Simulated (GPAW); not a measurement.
# Where the electrons go in Li₂O

Li₂O, cubic, space group Fm3̄m (No. 225), with a = 4.673 Å. The map shows the electron density less that of free, spherical, neutral atoms set at the same places, in a plane through an O atom and its nearest Li neighbour. It comes from a density by PBE in GPAW (a 550 eV cutoff and 7 × 7 × 7 k-points). The cell and the atoms were relaxed with PBE first. Green marks more electrons than in the free atoms, pink fewer; grey discs hide the 0.65 Å about each nucleus in or near the plane.

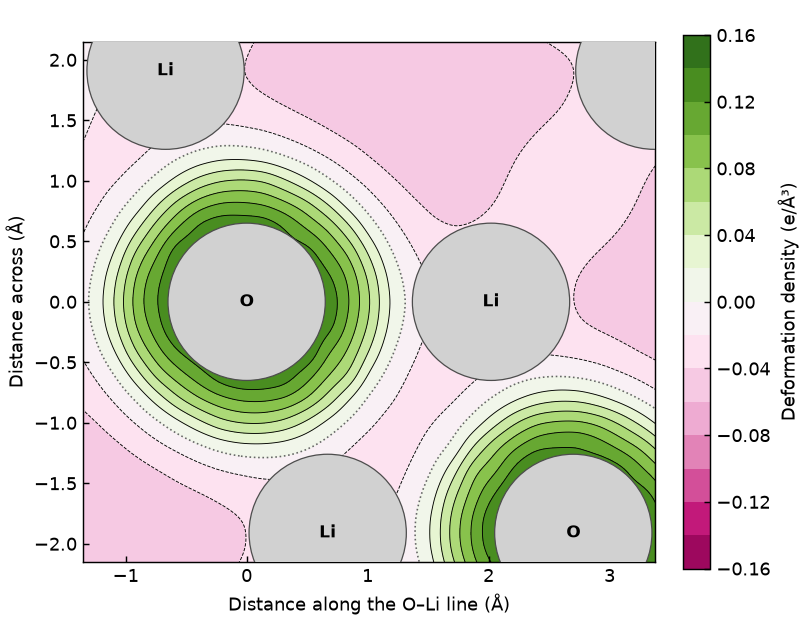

O and Li are 2.02 Å apart. Halfway between them the deformation density is 0.064 e/Å³. Counted over the region closer to an atom than to any other, the charges are O −0.49 e and Li +0.25 e (positive where electrons were lost). Charges counted in this way are much smaller than oxidation numbers.

Unless a measurement is named, the values are calculated.

Run time: 17 s on 1 thread of Intel Xeon at 2.80GHz (Skylake/Cascade Lake), shared host (GPAW, SCF and density, PBE, Li2O, 3 atoms, k-mesh 7×7×7, cutoff 550 eV).
